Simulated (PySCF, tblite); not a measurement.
# C8H10OS: changes of charge

Wanted: changes of charge for C8H10OS (`COc1ccccc1SC`).

Computed with tblite 0.8.0 and PySCF 2.14.0 and routines of our own; the level stands in each step. Atoms count from 0.

## 1. The starting structure

20 atoms, charge 0, multiplicity 1; geometry from: start built from the parent or by distance geometry.

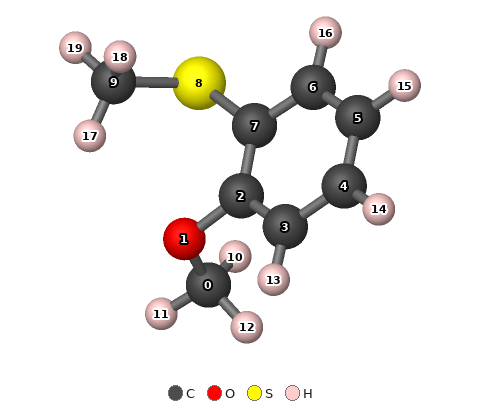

The starting geometry (carbon dark grey, oxygen red, sulfur yellow, hydrogen pink).

## 2. Relaxing the molecule with GFN2-xTB

Job settings and geometry (Å):

```
{"job": {"kind": "relax", "xc": "GFN2-xTB", "basis": "xTB"}, "charge": 0, "multiplicity": 1}
C     -2.143900    -1.274900    -0.703800
O     -0.937800    -0.775400    -1.255900
C     -0.400000     0.189500    -0.416500
C     -0.857300     1.523900    -0.645500
C     -0.363500     2.536800     0.182800
C      0.565500     2.260200     1.155900
C      1.031200     0.959200     1.342100
C      0.565600    -0.082700     0.555800
S      1.210900    -1.739200     0.851200
C      1.958500    -2.057000    -0.753300
H     -2.051300    -1.627300     0.324800
H     -2.489100    -2.121800    -1.313500
H     -2.949300    -0.497100    -0.733400
H     -1.573000     1.723200    -1.413000
H     -0.712000     3.577000     0.018000
H      0.954700     3.065400     1.811500
H      1.769700     0.764000     2.131500
H      1.209700    -2.207000    -1.539000
H      2.631100    -1.227500    -1.032000
H      2.570100    -2.967700    -0.682200
```

Command:

```console
$ OMP_NUM_THREADS=1 python redox_run.py task.json out
```

The driver reads the jobs from task.json and runs them one after another.

Output:

```text
step      E/eV     max force
  0    -802.89010    2.113
  1    -802.99612    0.942
  2    -803.02712    0.411
  3    -803.04617    0.262
  4    -803.05204    0.157
  5    -803.05645    0.128
  6    -803.05866    0.143
  7    -803.06114    0.125
  8    -803.06301    0.102
  9    -803.06449    0.096
 10    -803.06552    0.064
 11    -803.06636    0.061
 12    -803.06701    0.059
 13    -803.06755    0.076
 14    -803.06807    0.074
 15    -803.06870    0.074
 16    -803.06949    0.096
 17    -803.07042    0.087
 18    -803.07138    0.089
 19    -803.07232    0.074
 20    -803.07320    0.066
 21    -803.07399    0.079
 22    -803.07474    0.068
 23    -803.07555    0.075
 24    -803.07643    0.077
 25    -803.07730    0.076
 26    -803.07805    0.069
 27    -803.07869    0.054
 28    -803.07928    0.061
 29    -803.07976    0.051
 30    -803.08008    0.044
 31    -803.08031    0.038
 32    -803.08055    0.042
 33    -803.08083    0.047
 34    -803.08110    0.036
 35    -803.08126    0.031
 36    -803.08134    0.025
 37    -803.08142    0.023
 38    -803.08152    0.028
 39    -803.08164    0.024
 40    -803.08176    0.026
 41    -803.08190    0.036
 42    -803.08208    0.040
 43    -803.08233    0.039
 44    -803.08259    0.033
 45    -803.08285    0.036
 46    -803.08310    0.034
 47    -803.08339    0.041
 48    -803.08372    0.046
 49    -803.08401    0.036
 50    -803.08425    0.042
 51    -803.08449    0.043
 52    -803.08477    0.044
 53    -803.08509    0.041
 54    -803.08540    0.035
 55    -803.08568    0.035
 56    -803.08597    0.038
 57    -803.08630    0.045
 58    -803.08671    0.059
 59    -803.08720    0.059
 60    -803.08767    0.062
 61    -803.08753    0.125
 62    -803.08838    0.050
 63    -803.08862    0.032
 64    -803.08893    0.025
 65    -803.08906    0.029
 66    -803.08926    0.034
 67    -803.08942    0.033
 68    -803.08962    0.031
 69    -803.08979    0.033
 70    -803.09001    0.037
 71    -803.09022    0.038
 72    -803.09040    0.027
 73    -803.09054    0.031
 74    -803.09071    0.038
 75    -803.09100    0.043
 76    -803.09154    0.065
 77    -803.09243    0.079
 78    -803.09353    0.086
 79    -803.09478    0.102
 80    -803.09648    0.106
 81    -803.09501    0.389
 82    -803.09988    0.117
 83    -803.10179    0.104
 84    -803.10795    0.269
 85    -803.11077    0.105
 86    -803.11375    0.111
 87    -803.11363    0.468
 88    -803.12113    0.101
 89    -803.12384    0.103
 90    -803.12224    0.499
 91    -803.13001    0.106
 92    -803.13230    0.113
 93    -803.13594    0.333
 94    -803.13940    0.120
 95    -803.14145    0.100
 96    -803.14852    0.126
 97    -803.15239    0.157
 98    -803.15827    0.176
 99    -803.16149    0.341
100    -803.17087    0.240
101    -803.17714    0.167
102    -803.18371    0.281
103    -803.18563    0.167
104    -803.19021    0.130
105    -803.19540    0.233
106    -803.19884    0.129
107    -803.20166    0.103
108    -803.20299    0.076
109    -803.20418    0.096
110    -803.20542    0.071
111    -803.20623    0.088
112    -803.20729    0.089
113    -803.20842    0.064
114    -803.20972    0.078
115    -803.21095    0.083
116    -803.21222    0.081
117    -803.21377    0.096
118    -803.21541    0.087
119    -803.21691    0.083
120    -803.21809    0.099
121    -803.21915    0.083
122    -803.22036    0.092
123    -803.22177    0.080
124    -803.22300    0.091
125    -803.22375    0.058
126    -803.22419    0.066
127    -803.22449    0.046
128    -803.22479    0.045
129    -803.22505    0.046
130    -803.22539    0.042
131    -803.22573    0.042
132    -803.22618    0.050
133    -803.22682    0.067
134    -803.22773    0.066
135    -803.22875    0.066
136    -803.22952    0.041
137    -803.22988    0.029
138    -803.23005    0.025
139    -803.23018    0.022
140    -803.23028    0.017
141    -803.23037    0.017
142    -803.23045    0.022
143    -803.23054    0.027
144    -803.23068    0.028
145    -803.23085    0.032
146    -803.23108    0.029
147    -803.23132    0.030
148    -803.23156    0.028
149    -803.23175    0.025
150    -803.23188    0.022
151    -803.23199    0.020
152    -803.23209    0.021
153    -803.23218    0.028
154    -803.23225    0.023
155    -803.23230    0.017
156    -803.23233    0.015
157    -803.23236    0.016
158    -803.23240    0.018
159    -803.23245    0.019
160    -803.23253    0.021
161    -803.23262    0.027
162    -803.23274    0.031
163    -803.23285    0.025
164    -803.23294    0.018
165    -803.23299    0.016
166    -803.23303    0.016
167    -803.23306    0.016
168    -803.23308    0.015
169    -803.23311    0.013
170    -803.23313    0.014
171    -803.23317    0.018
172    -803.23322    0.021
173    -803.23332    0.020
174    -803.23347    0.023
175    -803.23365    0.030
176    -803.23385    0.035
177    -803.23407    0.033
178    -803.23424    0.053
179    -803.23443    0.030
180    -803.23457    0.020
181    -803.23466    0.016
182    -803.23470    0.014
183    -803.23476    0.013
184    -803.23479    0.011
185    -803.23481    0.009
```

Hardware: 1 thread of Intel Xeon Platinum 8488C, shared host.

Along the way: (not every step is listed)

| step | energy from step 0 (eV) | largest force (eV/Å) |
| --- | --- | --- |
| 0 | 0.0000 | 2.1134 |
| 1 | -0.1060 | 0.9418 |
| 2 | -0.1370 | 0.4115 |
| 3 | -0.1561 | 0.2624 |
| 4 | -0.1619 | 0.1572 |
| 5 | -0.1664 | 0.1283 |
| 6 | -0.1686 | 0.1434 |
| 7 | -0.1710 | 0.1251 |
| 8 | -0.1729 | 0.1023 |
| 25 | -0.1872 | 0.0755 |
| 42 | -0.1920 | 0.0399 |
| 59 | -0.1971 | 0.0586 |
| 76 | -0.2014 | 0.0649 |
| 93 | -0.2458 | 0.3328 |
| 110 | -0.3153 | 0.0709 |
| 127 | -0.3344 | 0.0464 |
| 144 | -0.3406 | 0.0279 |
| 161 | -0.3425 | 0.0274 |
| 178 | -0.3441 | 0.0531 |
| 180 | -0.3445 | 0.0197 |
| 181 | -0.3446 | 0.0157 |
| 182 | -0.3446 | 0.0145 |
| 183 | -0.3447 | 0.0128 |
| 184 | -0.3447 | 0.0112 |
| 185 | -0.3447 | 0.0093 |

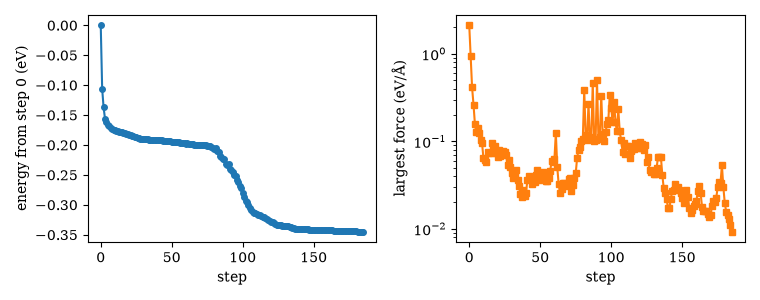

Energy and force, step by step.

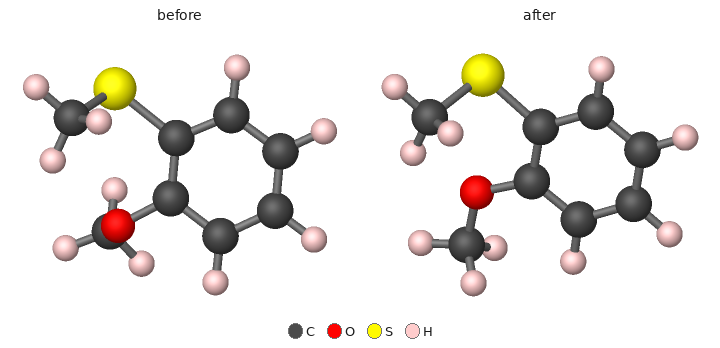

The geometry before (left) and after (right).

Distances of close pairs at the start and the end, largest changes first:

| bond | before (Å) | after (Å) | change (Å) |
| --- | --- | --- | --- |
| C2–C3 | 1.429 | 1.390 | -0.039 |
| C5–H15 | 1.109 | 1.079 | -0.030 |
| C4–H14 | 1.109 | 1.080 | -0.030 |
| O1–C2 | 1.387 | 1.361 | -0.026 |
| C0–H12 | 1.120 | 1.095 | -0.025 |
| C7–S8 | 1.802 | 1.778 | -0.024 |
| S8–C9 | 1.798 | 1.820 | +0.022 |
| C6–H16 | 1.098 | 1.079 | -0.019 |

The end geometry stands in the next job.

## 3. Harmonic vibrations with GFN2-xTB

Job settings and geometry (Å):

```
{"job": {"kind": "ir", "xc": "GFN2-xTB", "basis": "xTB"}, "charge": 0, "multiplicity": 1}
C     -2.170138    -1.163505    -1.094241
O     -0.913292    -1.147992    -0.465430
C     -0.432371     0.032600     0.012564
C     -1.065675     1.260311    -0.139613
C     -0.514317     2.408921     0.404489
C      0.674627     2.353058     1.106659
C      1.322920     1.138518     1.249292
C      0.786868    -0.014286     0.703240
S      1.645506    -1.551170     0.955773
C      1.908416    -2.094214    -0.761368
H     -2.956953    -0.797664    -0.427574
H     -2.363585    -2.207165    -1.338101
H     -2.167337    -0.571440    -2.015593
H     -2.000697     1.328374    -0.673211
H     -1.028486     3.349992     0.277850
H      1.099716     3.247429     1.534940
H      2.254670     1.069072     1.788931
H      0.956391    -2.337164    -1.219905
H      2.415753    -1.305881    -1.309342
H      2.537687    -2.976438    -0.703917
```

Output:

```text
mode    cm-1     km/mol
  1      52.8      4.06
  2      92.7      4.67
  3     100.3      0.10
  4     139.0      0.70
  5     160.8      0.06
  6     208.0      2.26
  7     241.0      0.96
  8     275.2      2.18
  9     287.5      0.24
 10     387.5      0.98
 11     432.7      1.12
 12     470.6      1.38
 13     511.3      0.97
 14     560.7      2.67
 15     663.6      2.28
 16     677.2      7.17
 17     724.1      8.32
 18     773.6     36.27
 19     793.9     21.81
 20     859.6      0.40
 21     905.7      0.75
 22     919.1      0.05
 23     940.3      8.44
 24     953.7     15.33
 25    1014.4      0.16
 26    1077.5     60.54
 27    1097.9      3.74
 28    1122.6      1.98
 29    1141.9      5.79
 30    1170.0      2.09
 31    1183.4     10.93
 32    1241.7     51.45
 33    1259.2    106.22
 34    1305.8      3.69
 35    1324.9     17.70
 36    1403.2      0.27
 37    1425.1      3.55
 38    1444.7     23.76
 39    1450.2      8.42
 40    1454.1     88.39
 41    1472.3      5.34
 42    1485.1      3.21
 43    1571.8      5.19
 44    1584.8     39.50
 45    2931.9     37.75
 46    2949.5     34.36
 47    3026.4     13.33
 48    3031.1      8.50
 49    3052.4      4.70
 50    3060.0      5.50
 51    3082.6      7.14
 52    3093.4     29.12
 53    3102.1     54.02
 54    3105.7     21.24
ZPE 411.495  H(298)-E 441.953  G(298)-E 317.571 kJ/mol  S 417.18 J/(mol K)
```

Hardware: 1 thread of Intel Xeon Platinum 8488C, shared host.

The strongest bands and the atoms that carry them (share of the mass-weighted mode):

| cm⁻¹ | km/mol | atoms |
| --- | --- | --- |
| 774 | 36.3 | H15 25 %, H14 22 %, H13 21 %, H16 11 % |
| 1078 | 60.5 | O1 33 %, C0 27 %, C7 16 % |
| 1242 | 51.5 | H16 31 %, C2 17 %, H13 15 % |
| 1259 | 106.2 | C2 23 %, H13 22 %, H14 14 %, O1 11 % |
| 1454 | 88.4 | C2 21 %, C6 13 %, C7 11 %, C3 10 % |
| 1585 | 39.5 | C4 26 %, C6 22 %, C3 20 %, C7 17 % |
| 2932 | 37.8 | H12 77 %, H10 15 % |
| 3102 | 54.0 | H13 55 %, H16 30 % |

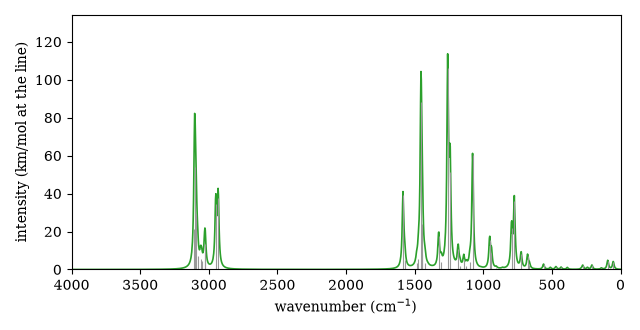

The infrared spectrum from these modes, unscaled. Lines are broadened to a width of 14 cm⁻¹ (Lorentzian).

## 4. Optimising the geometry at PBE0-D3(BJ)/def2-SVP

Settings changed since step 3:

```diff
@@ -1,2 +1,2 @@
-{"job": {"kind": "ir", "xc": "GFN2-xTB", "basis": "xTB"}, "charge": 0, "multiplicity": 1}
+{"job": {"xc": "PBE0", "basis": "def2-SVP", "d3": "d3bj", "grid": 1, "kind": "geom"}, "charge": 0, "multiplicity": 1}
 C     -2.170138    -1.163505    -1.094241
```

Output:

```text
step   0  E = -783.29665398  max force = 0.017036
step   1  E = -783.29875828  max force = 0.002053
step   2  E = -783.29881103  max force = 0.000373
step   3  E = -783.29882988  max force = 0.000511
step   4  E = -783.29884808  max force = 0.000316
step   5  E = -783.29885541  max force = 0.000091
optimisation converged
```

Run time: 1.8 min. Hardware: 1 thread of Intel Xeon Platinum 8488C, shared host; peak memory 0.9 GiB.

The steps of the relaxation:

| step | energy from step 0 (eV) | largest force component (eV/Å) |
| --- | --- | --- |
| 0 | 0.0000 | 0.8760 |
| 1 | -0.0573 | 0.1056 |
| 2 | -0.0587 | 0.0192 |
| 3 | -0.0592 | 0.0263 |
| 4 | -0.0597 | 0.0162 |
| 5 | -0.0599 | 0.0047 |

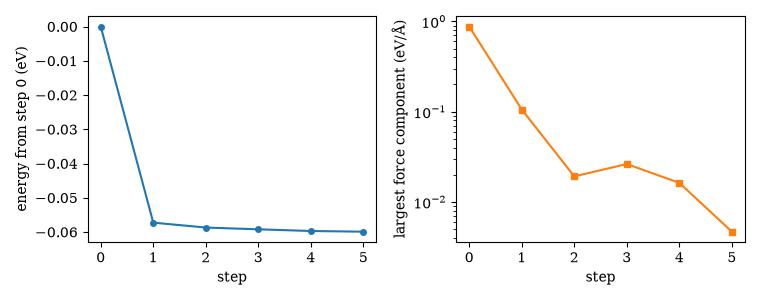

Energy and force, step by step.

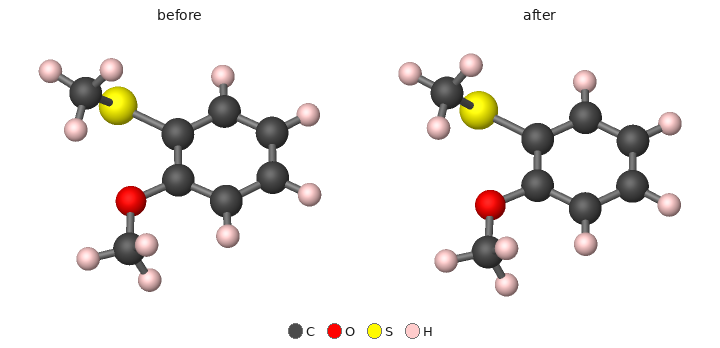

Before and after, at one scale.

Distances of close pairs at the start and the end, largest changes first:

| bond | before (Å) | after (Å) | change (Å) |
| --- | --- | --- | --- |
| O1–C2 | 1.361 | 1.347 | -0.015 |
| C9–H19 | 1.085 | 1.099 | +0.014 |
| C9–H17 | 1.084 | 1.098 | +0.013 |
| C6–H16 | 1.079 | 1.092 | +0.013 |
| C9–H18 | 1.086 | 1.099 | +0.013 |
| C5–H15 | 1.079 | 1.092 | +0.013 |
| C4–H14 | 1.080 | 1.093 | +0.013 |
| C6–C7 | 1.384 | 1.395 | +0.012 |

The next job starts from the end point, and lists it.

| at the end point | value |
| --- | --- |
| point group (found at 0.08 Å tolerance) | C1 |
| rotational constants (GHz, main isotopes) | 1.461, 1.102, 0.675 |
| dipole moment (D) | 2.73 |

## 5. Single point (C8H10OS): wB97X-D3(BJ)/ma-def2-SVP

Geometry: PBE0-D3(BJ)/def2-SVP.

Job settings and geometry (Å):

```
{"job": {"kind": "sp", "xc": "wB97X", "basis": "ma-def2-SVP", "d3": "d3bj", "grid": 2}, "charge": 0, "multiplicity": 1}
C     -2.136367    -1.189966    -1.147277
O     -0.898988    -1.153512    -0.493319
C     -0.454941     0.016430     0.004563
C     -1.138229     1.228660    -0.133773
C     -0.620076     2.395695     0.429508
C      0.583311     2.371687     1.125393
C      1.275842     1.166898     1.246626
C      0.777154    -0.014106     0.696165
S      1.644880    -1.530350     0.979232
C      2.031634    -2.057193    -0.708398
H     -2.958149    -0.865927    -0.485286
H     -2.305828    -2.234299    -1.438110
H     -2.141273    -0.560876    -2.054820
H     -2.086018     1.269488    -0.670983
H     -1.172027     3.331776     0.316148
H      0.989767     3.284457     1.565296
H      2.230684     1.123285     1.775237
H      1.112567    -2.242796    -1.279205
H      2.656511    -1.311905    -1.220417
H      2.597181    -2.994797    -0.613277
```

Output:

```text
coarse grid: 17600 points
cycle   1  E = -783.9010829953  dE =  2.010e+00  |g| = 5.307e-01  |ddm| = 1.195e+01
cycle   2  E = -783.9312708443  dE = -3.019e-02  |g| = 4.773e-01  |ddm| = 3.765e+00
cycle   3  E = -783.9730059120  dE = -4.174e-02  |g| = 7.165e-02  |ddm| = 1.986e+00
cycle   4  E = -783.9741622525  dE = -1.156e-03  |g| = 2.584e-02  |ddm| = 6.080e-01
cycle   5  E = -783.9743344947  dE = -1.722e-04  |g| = 7.152e-03  |ddm| = 1.809e-01
cycle   6  E = -783.9743492006  dE = -1.471e-05  |g| = 2.037e-03  |ddm| = 7.201e-02
cycle   7  E = -783.9743507205  dE = -1.520e-06  |g| = 8.884e-04  |ddm| = 2.775e-02
final grid: 166344 points
cycle   8  E = -784.0685394202  dE = -2.447e-05  |g| = 5.503e-03  |ddm| = 1.730e-01
cycle   9  E = -784.0685389692  dE =  4.510e-07  |g| = 6.011e-03  |ddm| = 2.903e-02
cycle  10  E = -784.0685454574  dE = -6.488e-06  |g| = 3.590e-04  |ddm| = 1.566e-02
cycle  11  E = -784.0685454894  dE = -3.200e-08  |g| = 1.706e-04  |ddm| = 3.911e-03
cycle  12  E = -784.0685454984  dE = -8.995e-09  |g| = 3.873e-05  |ddm| = 1.407e-03
converged SCF energy = -784.0685454984
```

It took 23 s on 1 thread of Intel Xeon Platinum 8488C, shared host; peak memory 1.1 GiB.

## 6. Single point (C₈H₁₀OS+ (doublet)): wB97X-D3(BJ)/ma-def2-SVP

Geometry: PBE0-D3(BJ)/def2-SVP, that of another charge or spin state.

Settings changed since step 5:

```diff
@@ -1,2 +1,2 @@
-{"job": {"kind": "sp", "xc": "wB97X", "basis": "ma-def2-SVP", "d3": "d3bj", "grid": 2}, "charge": 0, "multiplicity": 1}
+{"job": {"kind": "sp", "xc": "wB97X", "basis": "ma-def2-SVP", "d3": "d3bj", "grid": 2}, "charge": 1, "multiplicity": 2}
 C     -2.136367    -1.189966    -1.147277
```

Output:

```text
final grid: 166344 points
cycle   1  E = -783.7684877705  dE = -3.615e-10  |g| = 9.818e-06  |ddm| = 1.317e-04
converged SCF energy = -783.7684877705
```

Run time: 2.9 min. Hardware: 1 thread of Intel Xeon Platinum 8488C, shared host; peak memory 1.5 GiB.

(Part 1 of 3 ends here.)
